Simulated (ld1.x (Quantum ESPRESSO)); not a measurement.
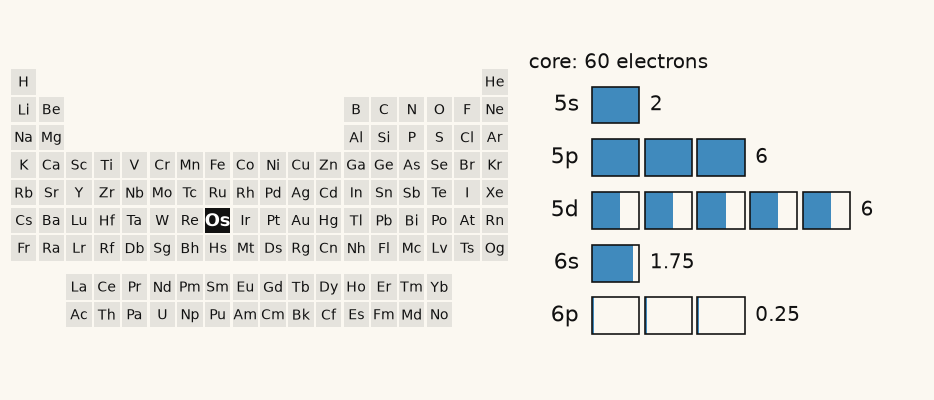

Left, the place of osmium in the periodic table; right, the valence shells of the reference configuration: a box for each of the 2l + 1 orbitals, shaded by the share of the shell that is filled, with the electron count at the right.

# Pseudopotential generation for Os (part 1 of 2)

Osmium (Os, Z = 76), core [Kr] 4d10 4f14, reference valence 5s2 5p6 5d6 6s1.75 6p0.25, valence charge 16. Computed at this level: PAW potential, PBE, scalar-relativistic, made with ld1.x (Quantum ESPRESSO) 7.5.

**The input**
```
 &input
   title='Os', zed=76., rel=1, dft='PBE', iswitch=3,
   config='[Xe] 4f14 5d6 6s1.75 6p0.25',
   nld=3, rlderiv=2.65, eminld=-9.0, emaxld=5.0, deld=0.04
 /
 &inputp
   pseudotype=3, lpaw=.true., tm=.true., lloc=-1, rcloc=1.15,
   nlcc=.true., new_core_ps=.true., rcore=1.30,
   which_augfun='PSQ', rmatch_augfun_nc=.true.,
   file_pseudopw='Os.UPF', file_wfcaegen='ae.wfc', file_wfcncgen='nc.wfc', file_beta='beta', file_chi='chi', file_wfcusgen='us.wfc'
 /
6
5S  1  0   2.00   0.00  1.30  1.40  0.0
6S  2  0   1.75   0.00  1.30  1.40  0.0
5P  2  1   6.00   0.00  1.90  2.45  0.0
6P  3  1   0.25   0.00  1.90  2.45  0.0
5D  3  2   6.00   0.00  2.00  2.40  0.0
5D  3  2   0.00   0.95  2.00  2.40  0.0
 &test
   configts(1)='5s2 5p6 5d6 6s1.75 6p0.25'
 /
```

**Input of the test run**
```
 &input
   title='Os', zed=76., rel=1, dft='PBE', iswitch=2,
   config='[Xe] 4f14 5d6 6s1.75 6p0.25'
 /
 &test
   file_pseudo='Os.UPF', nconf=8,
   configts(1)='5s2 5p6 5d6 6s1.75 6p0.25',
   configts(2)='5s2 5p6 5d6 6s2 6p0',
   configts(3)='5s2 5p6 5d6 6s1 6p0',
   configts(4)='5s2 5p6 5d6 6s0 6p0',
   configts(5)='5s2 5p6 5d6 6s0 6p2',
   configts(6)='5s1 5p6 5d6 6s2 6p0',
   configts(7)='5s2 5p6 5d6 6s0 6p1',
   configts(8)='5s2 5p6 5d5 6s2 6p0'
 /
```

Command:
```bash
ld1.x < Os.in > Os.out
```

**The program's output**
```
     Program LD1 v.7.5
     --------------------------- All-electron run ----------------------------

     Os
     scalar relativistic calculation

     atomic number is 76.00
     dft =PBE   lsd =0 sic =0 latt =0  beta=0.20 tr2=1.0E-14
     Exchange-correlation= PBE
                           (   1   4   3   4   0   0   0)
     mesh =1275 r(mesh) =  98.91557 a.u. xmin = -7.00 dx = 0.01250
     1 Ry =  13.60569312 eV, c = 137.03599908

     n l     nl                  e(Ry)          e(Ha)          e(eV)
     1 0     1S 1( 2.00)     -5430.1817     -2715.0908    -73881.3854
     2 0     2S 1( 2.00)      -945.7336      -472.8668    -12867.3612
     2 1     2P 1( 6.00)      -823.3948      -411.6974    -11202.8572
     3 0     3S 1( 2.00)      -220.1136      -110.0568     -2994.7976
     3 1     3P 1( 6.00)      -184.1988       -92.0994     -2506.1518
     4 0     4S 1( 2.00)       -46.4801       -23.2400      -632.3936
     4 1     4P 1( 6.00)       -34.7029       -17.3515      -472.1574
     3 2     3D 1(10.00)      -144.1123       -72.0562     -1960.7478
     5 0     5S 1( 2.00)        -6.7643        -3.3821       -92.0324
     5 1     5P 1( 6.00)        -3.7722        -1.8861       -51.3234
     4 2     4D 1(10.00)       -20.0900       -10.0450      -273.3382
     4 3     4F 1(14.00)        -3.8555        -1.9277       -52.4563
     5 2     5D 1( 6.00)        -0.4927        -0.2463        -6.7033
     6 0     6S 1( 1.75)        -0.4763        -0.2382        -6.4811
     6 1     6P 1( 0.25)        -0.1117        -0.0558        -1.5194

     final scf error:  9.6E-15 reached in  31 iterations

     Etot =  -34507.625918 Ry,  -17253.812959 Ha, -469500.168641 eV

     Ekin =   38256.850914 Ry,   19128.425457 Ha,  520510.973385 eV
     Encl =  -85529.705725 Ry,  -42764.852863 Ha,-1163690.928999 eV
     Eh   =   13441.509643 Ry,    6720.754822 Ha,  182881.055318 eV
     Exc  =    -676.280750 Ry,    -338.140375 Ha,   -9201.268344 eV

     normalization and overlap integrals

     s(1S/1S) =  1.000000  <r> =   0.0177  <r2> =    0.0004  r(max) =   0.0110
     s(2S/2S) =  1.000000  <r> =   0.0749  <r2> =    0.0066  r(max) =   0.0636
     s(2P/2P) =  1.000000  <r> =   0.0673  <r2> =    0.0055  r(max) =   0.0520
     s(3S/3S) =  1.000000  <r> =   0.1939  <r2> =    0.0430  r(max) =   0.1794
     s(3P/3P) =  1.000000  <r> =   0.1945  <r2> =    0.0439  r(max) =   0.1772
     s(4S/4S) =  1.000000  <r> =   0.4318  <r2> =    0.2104  r(max) =   0.4042
     s(4P/4P) =  1.000000  <r> =   0.4594  <r2> =    0.2400  r(max) =   0.4250
     s(3D/3D) =  1.000000  <r> =   0.1762  <r2> =    0.0364  r(max) =   0.1450
     s(5S/5S) =  1.000000  <r> =   1.0059  <r2> =    1.1361  r(max) =   0.9110
     s(5P/5P) =  1.000000  <r> =   1.1695  <r2> =    1.5495  r(max) =   1.0323
     s(4D/4D) =  1.000000  <r> =   0.4890  <r2> =    0.2767  r(max) =   0.4357
     s(4F/4F) =  1.000000  <r> =   0.5565  <r2> =    0.3822  r(max) =   0.4042
     s(5D/5D) =  1.000000  <r> =   1.8078  <r2> =    3.9508  r(max) =   1.3590
     s(6S/6S) =  1.000000  <r> =   2.9607  <r2> =   10.0406  r(max) =   2.4763
     s(6P/6P) =  1.000000  <r> =   4.6722  <r2> =   25.9926  r(max) =   3.5140

     ------------------------ End of All-electron run ------------------------

     --------------------- Generating PAW atomic setup --------------------

      Generating local potential from pseudized AE potential:
      Matching radius rcloc =   1.1500

      Local pseudo, rcloc= 1.155 Estimated cut-off energy=    18.75 Ry

      Computing core charge for nlcc:

       r > 1.31 : true rho core
      Core charge pseudized with two Bessel functions
      Integrated core pseudo-charge :   5.54
      Wfc-us  5S rcutus= 1.411  Estimated cut-off energy=    26.83 Ry
      Wfc-us  6S rcutus= 1.411  Estimated cut-off energy=    51.05 Ry
      Wfc-us  5P rcutus= 2.446  Estimated cut-off energy=    15.06 Ry
      Wfc-us  6P rcutus= 2.446  Estimated cut-off energy=    11.55 Ry
      Wfc-us  5D rcutus= 2.385  Estimated cut-off energy=    20.62 Ry
      Wfc-us  5D rcutus= 2.385  Estimated cut-off energy=    35.82 Ry

     Required augmentation: PSQ   radius:    2.450000

     Q pseudized with Bessel functions
     Expected ecutrho=     207.5636 due to l1=  0   l2=  2

     Estimated PAW energy = -832.547095 Ryd

     The PAW screened D coefficients
    28.41945     9.39663     0.00000     0.00000     0.00000     0.00000
     9.39663     3.16527     0.00000     0.00000     0.00000     0.00000
     0.00000     0.00000    -1.93881    -0.40300     0.00000     0.00000
     0.00000     0.00000    -0.40300     0.09058     0.00000     0.00000
     0.00000     0.00000     0.00000     0.00000    -0.02140     0.60815
     0.00000     0.00000     0.00000     0.00000     0.60815     0.65915

     The PAW descreened D coefficients (US)
     2.43951     0.19429     0.00000     0.00000     0.00000     0.00000
     0.19429     0.08045     0.00000     0.00000     0.00000     0.00000
     0.00000     0.00000     9.31291     2.50615     0.00000     0.00000
     0.00000     0.00000     2.50615     0.73092     0.00000     0.00000
     0.00000     0.00000     0.00000     0.00000     2.80391     3.10564
     0.00000     0.00000     0.00000     0.00000     3.10564     0.90887

     ------------------- End of pseudopotential generation -------------------

     --------------------------- All-electron run ----------------------------

     Os
     scalar relativistic calculation

     atomic number is 76.00
     dft = SLA  PW   PBX  PBC   lsd =0 sic =0 latt =0  beta=0.20 tr2=1.0E-14
     Exchange-correlation=  SLA  PW   PBX  PBC
                           (   1   4   3   4   0   0   0)
     mesh =1275 r(mesh) =  98.91557 a.u. xmin = -7.00 dx = 0.01250
     1 Ry =  13.60569312 eV, c = 137.03599908

     n l     nl                  e(Ry)          e(Ha)          e(eV)
     1 0     1S 1( 2.00)     -5430.1817     -2715.0908    -73881.3854
     2 0     2S 1( 2.00)      -945.7336      -472.8668    -12867.3612
     2 1     2P 1( 6.00)      -823.3948      -411.6974    -11202.8572
     3 0     3S 1( 2.00)      -220.1136      -110.0568     -2994.7976
     3 1     3P 1( 6.00)      -184.1988       -92.0994     -2506.1518
     4 0     4S 1( 2.00)       -46.4801       -23.2400      -632.3936
     4 1     4P 1( 6.00)       -34.7029       -17.3515      -472.1574
     3 2     3D 1(10.00)      -144.1123       -72.0562     -1960.7478
     5 0     5S 1( 2.00)        -6.7643        -3.3821       -92.0324
     5 1     5P 1( 6.00)        -3.7722        -1.8861       -51.3234
     4 2     4D 1(10.00)       -20.0900       -10.0450      -273.3382
     4 3     4F 1(14.00)        -3.8555        -1.9277       -52.4563
     5 2     5D 1( 6.00)        -0.4927        -0.2463        -6.7033
     6 0     6S 1( 1.75)        -0.4763        -0.2382        -6.4811
     6 1     6P 1( 0.25)        -0.1117        -0.0558        -1.5194

     final scf error:  9.6E-15 reached in  31 iterations

     Etot =  -34507.625918 Ry,  -17253.812959 Ha, -469500.168641 eV

     Ekin =   38256.850914 Ry,   19128.425457 Ha,  520510.973385 eV
     Encl =  -85529.705725 Ry,  -42764.852863 Ha,-1163690.928999 eV
     Eh   =   13441.509643 Ry,    6720.754822 Ha,  182881.055318 eV
     Exc  =    -676.280750 Ry,    -338.140375 Ha,   -9201.268344 eV

     normalization and overlap integrals

     s(1S/1S) =  1.000000  <r> =   0.0177  <r2> =    0.0004  r(max) =   0.0110
     s(2S/2S) =  1.000000  <r> =   0.0749  <r2> =    0.0066  r(max) =   0.0636
     s(2P/2P) =  1.000000  <r> =   0.0673  <r2> =    0.0055  r(max) =   0.0520
     s(3S/3S) =  1.000000  <r> =   0.1939  <r2> =    0.0430  r(max) =   0.1794
     s(3P/3P) =  1.000000  <r> =   0.1945  <r2> =    0.0439  r(max) =   0.1772
     s(4S/4S) =  1.000000  <r> =   0.4318  <r2> =    0.2104  r(max) =   0.4042
     s(4P/4P) =  1.000000  <r> =   0.4594  <r2> =    0.2400  r(max) =   0.4250
     s(3D/3D) =  1.000000  <r> =   0.1762  <r2> =    0.0364  r(max) =   0.1450
     s(5S/5S) =  1.000000  <r> =   1.0059  <r2> =    1.1361  r(max) =   0.9110
     s(5P/5P) =  1.000000  <r> =   1.1695  <r2> =    1.5495  r(max) =   1.0323
     s(4D/4D) =  1.000000  <r> =   0.4890  <r2> =    0.2767  r(max) =   0.4357
     s(4F/4F) =  1.000000  <r> =   0.5565  <r2> =    0.3822  r(max) =   0.4042
     s(5D/5D) =  1.000000  <r> =   1.8078  <r2> =    3.9508  r(max) =   1.3590
     s(6S/6S) =  1.000000  <r> =   2.9607  <r2> =   10.0406  r(max) =   2.4763
     s(6P/6P) =  1.000000  <r> =   4.6722  <r2> =   25.9926  r(max) =   3.5140

     ------------------------ End of All-electron run ------------------------

     Computing logarithmic derivative in   2.65259
     Computing logarithmic derivative in   2.65259
     Computing the partial wave expansion
     R is outside the sphere for l=    0 j= 0.00
     R is outside the sphere for l=    0 j= 0.00
     R is outside the sphere for l=    1 j= 0.00
     R is outside the sphere for l=    1 j= 0.00
     R is outside the sphere for l=    2 j= 0.00
     R is outside the sphere for l=    2 j= 0.00

     ---------------------- Testing the pseudopotential ----------------------

     Os
     scalar relativistic calculation

     atomic number is 76.00   valence charge is 16.00
     dft = SLA  PW   PBX  PBC   lsd =0 sic =0 latt =0  beta=0.20 tr2=1.0E-14
     mesh =1275 r(mesh) =  98.91557 xmin = -7.00 dx = 0.01250

     n l     nl             e AE (Ry)        e PS (Ry)    De AE-PS (Ry)
     1 0     5S   1( 2.00)       -6.76425       -6.76417       -0.00009
     2 1     5P   1( 6.00)       -3.77220       -3.77213       -0.00007
     3 2     5D   1( 6.00)       -0.49269       -0.49266       -0.00003
     2 0     6S   1( 1.75)       -0.47635       -0.47633       -0.00002
     3 1     6P   1( 0.25)       -0.11168       -0.11167       -0.00000

     eps = 5.5E-15  iter =  9

     Etot =  -34507.625918 Ry,  -17253.812959 Ha, -469500.168641 eV
     Etotps =  -832.547073 Ry,    -416.273536 Ha,  -11327.379981 eV

     Ekin =     326.831839 Ry,     163.415920 Ha,    4446.773704 eV
     Encl =    -631.620990 Ry,    -315.810495 Ha,   -8593.641363 eV
     Ehrt =     148.523471 Ry,      74.261735 Ha,    2020.764766 eV
     Ecxc =    -676.281392 Ry,    -338.140696 Ha,   -9201.277088 eV
     (Ecc =      -9.225844 Ry,      -4.612922 Ha,    -125.523996 eV)

     ---------------------- End of pseudopotential test ----------------------
```

**Output of the test run (extracts)**
```
     ---------------------- Testing the pseudopotential ----------------------

     Os
     scalar relativistic calculation

     atomic number is 76.00   valence charge is 16.00
     dft =SLA  PW   PBX  PBC   lsd =0 sic =0 latt =0  beta=0.20 tr2=1.0E-14
     mesh =1275 r(mesh) =  98.91557 xmin = -7.00 dx = 0.01250

     n l     nl             e AE (Ry)        e PS (Ry)    De AE-PS (Ry)
     1 0     5S   1( 2.00)       -6.76425       -6.76417       -0.00009
     2 1     5P   1( 6.00)       -3.77220       -3.77213       -0.00007
     3 2     5D   1( 6.00)       -0.49269       -0.49266       -0.00003
     2 0     6S   1( 1.75)       -0.47635       -0.47633       -0.00002
     3 1     6P   1( 0.25)       -0.11168       -0.11167       -0.00000

     eps = 5.5E-15  iter =  9

     Etot =  -34507.625918 Ry,  -17253.812959 Ha, -469500.168641 eV
     Etotps =  -832.547073 Ry,    -416.273536 Ha,  -11327.379981 eV

     Ekin =     326.831839 Ry,     163.415920 Ha,    4446.773704 eV
     Encl =    -631.620990 Ry,    -315.810495 Ha,   -8593.641363 eV
     Ehrt =     148.523471 Ry,      74.261735 Ha,    2020.764766 eV
     Ecxc =    -676.281392 Ry,    -338.140696 Ha,   -9201.277088 eV
     (Ecc =      -9.225844 Ry,      -4.612922 Ha,    -125.523996 eV)

     ---------------------- End of pseudopotential test ----------------------

     ---------------------- Testing the pseudopotential ----------------------

     Os
     scalar relativistic calculation

     atomic number is 76.00   valence charge is 16.00
     dft =SLA  PW   PBX  PBC   lsd =0 sic =0 latt =0  beta=0.20 tr2=1.0E-14
     mesh =1275 r(mesh) =  98.91557 xmin = -7.00 dx = 0.01250

     n l     nl             e AE (Ry)        e PS (Ry)    De AE-PS (Ry)
     1 0     5S   1( 2.00)       -6.72891       -6.72952        0.00061
     2 1     5P   1( 6.00)       -3.73661       -3.73705        0.00043
     3 2     5D   1( 6.00)       -0.45972       -0.45990        0.00018
     2 0     6S   1( 2.00)       -0.45176       -0.45174       -0.00002
     3 1     6P   1( 0.00)       -0.09329       -0.09327       -0.00002

     eps = 8.0E-15  iter = 10

     Etot =  -34507.716204 Ry,  -17253.858102 Ha, -469501.397053 eV
     Etotps =  -832.637390 Ry,    -416.318695 Ha,  -11328.608816 eV
     dEtot_ae =      -0.090287 Ry
     dEtot_ps =      -0.090318 Ry,   Delta E=       0.000031 Ry

     Ekin =     326.859790 Ry,     163.429895 Ha,    4447.153995 eV
     Encl =    -632.240676 Ry,    -316.120338 Ha,   -8602.072613 eV
     Ehrt =     149.060908 Ry,      74.530454 Ha,    2028.076967 eV
     Ecxc =    -676.317412 Ry,    -338.158706 Ha,   -9201.767165 eV
     (Ecc =      -9.225844 Ry,      -4.612922 Ha,    -125.523996 eV)

     ---------------------- End of pseudopotential test ----------------------

     ---------------------- Testing the pseudopotential ----------------------

     Os
     scalar relativistic calculation

     atomic number is 76.00   valence charge is 16.00
     dft =SLA  PW   PBX  PBC   lsd =0 sic =0 latt =0  beta=0.20 tr2=1.0E-14
     mesh =1275 r(mesh) =  98.91557 xmin = -7.00 dx = 0.01250

     n l     nl             e AE (Ry)        e PS (Ry)    De AE-PS (Ry)
     1 0     5S   1( 2.00)       -7.32049       -7.31784       -0.00266
     2 1     5P   1( 6.00)       -4.33036       -4.32840       -0.00196
     3 2     5D   1( 6.00)       -1.03916       -1.03834       -0.00082
     2 0     6S   1( 1.00)       -0.96585       -0.96577       -0.00008
     3 1     6P   1( 0.00)       -0.52175       -0.52182        0.00007

     eps = 4.6E-15  iter =  9

     Etot =  -34507.012330 Ry,  -17253.506165 Ha, -469491.820349 eV
     Etotps =  -831.933268 Ry,    -415.966634 Ha,  -11319.028739 eV
     dEtot_ae =       0.613588 Ry
     dEtot_ps =       0.613805 Ry,   Delta E=      -0.000217 Ry

     Ekin =     326.462620 Ry,     163.231310 Ha,    4441.750220 eV
     Encl =    -622.444344 Ry,    -311.222172 Ha,   -8468.786731 eV
     Ehrt =     139.975348 Ry,      69.987674 Ha,    1904.461635 eV
     Ecxc =    -675.926892 Ry,    -337.963446 Ha,   -9196.453864 eV
     (Ecc =      -9.225844 Ry,      -4.612922 Ha,    -125.523996 eV)

     ---------------------- End of pseudopotential test ----------------------

     ---------------------- Testing the pseudopotential ----------------------

     Os
     scalar relativistic calculation

     atomic number is 76.00   valence charge is 16.00
     dft =SLA  PW   PBX  PBC   lsd =0 sic =0 latt =0  beta=0.20 tr2=1.0E-14
     mesh =1275 r(mesh) =  98.91557 xmin = -7.00 dx = 0.01250

     n l     nl             e AE (Ry)        e PS (Ry)    De AE-PS (Ry)
     1 0     5S   1( 2.00)       -7.98976       -7.98025       -0.00951  !
     2 1     5P   1( 6.00)       -5.00008       -4.99289       -0.00720  !
     3 2     5D   1( 6.00)       -1.68483       -1.68126       -0.00357
     2 0     6S   1( 0.00)       -1.52855       -1.52776       -0.00079
     3 1     6P   1( 0.00)       -1.01023       -1.01040        0.00017

     eps = 9.0E-15  iter = 12

     Etot =  -34505.769134 Ry,  -17252.884567 Ha, -469474.905810 eV
     Etotps =  -830.690009 Ry,    -415.345004 Ha,  -11302.113341 eV
     dEtot_ae =       1.856784 Ry
     dEtot_ps =       1.857064 Ry,   Delta E=      -0.000280 Ry

     Ekin =     325.691901 Ry,     162.845950 Ha,    4431.264057 eV
     Encl =    -611.272669 Ry,    -305.636334 Ha,   -8316.788346 eV
     Ehrt =     130.399735 Ry,      65.199868 Ha,    1774.178780 eV
     Ecxc =    -675.508976 Ry,    -337.754488 Ha,   -9190.767832 eV
     (Ecc =      -9.225844 Ry,      -4.612922 Ha,    -125.523996 eV)

     ---------------------- End of pseudopotential test ----------------------

     ---------------------- Testing the pseudopotential ----------------------

     Os
     scalar relativistic calculation

     atomic number is 76.00   valence charge is 16.00
     dft =SLA  PW   PBX  PBC   lsd =0 sic =0 latt =0  beta=0.20 tr2=1.0E-14
     mesh =1275 r(mesh) =  98.91557 xmin = -7.00 dx = 0.01250

     n l     nl             e AE (Ry)        e PS (Ry)    De AE-PS (Ry)
     1 0     5S   1( 2.00)       -6.97782       -6.97089       -0.00693  !
     2 1     5P   1( 6.00)       -3.98647       -3.98123       -0.00524  !
     3 2     5D   1( 6.00)       -0.68651       -0.68401       -0.00250
     2 0     6S   1( 0.00)       -0.61347       -0.61303       -0.00044
     3 1     6P   1( 2.00)       -0.20604       -0.20601       -0.00003

     eps = 5.0E-15  iter = 15

     Etot =  -34506.947840 Ry,  -17253.473920 Ha, -469490.942920 eV
     Etotps =  -831.869125 Ry,    -415.934562 Ha,  -11318.156026 eV
     dEtot_ae =       0.678078 Ry
     dEtot_ps =       0.677948 Ry,   Delta E=       0.000130 Ry

     Ekin =     326.652831 Ry,     163.326415 Ha,    4444.338176 eV
     Encl =    -627.842641 Ry,    -313.921321 Ha,   -8542.234309 eV
     Ehrt =     145.412221 Ry,      72.706111 Ha,    1978.434056 eV
     Ecxc =    -676.091535 Ry,    -338.045768 Ha,   -9198.693950 eV
     (Ecc =      -9.225844 Ry,      -4.612922 Ha,    -125.523996 eV)

     ---------------------- End of pseudopotential test ----------------------
```

(Continued in part 2.) Outcome of the run: generated, but the overlap operator is not positive, so unusable.

The run behind this took 2.9 s of wall time on one thread (processor not recorded).
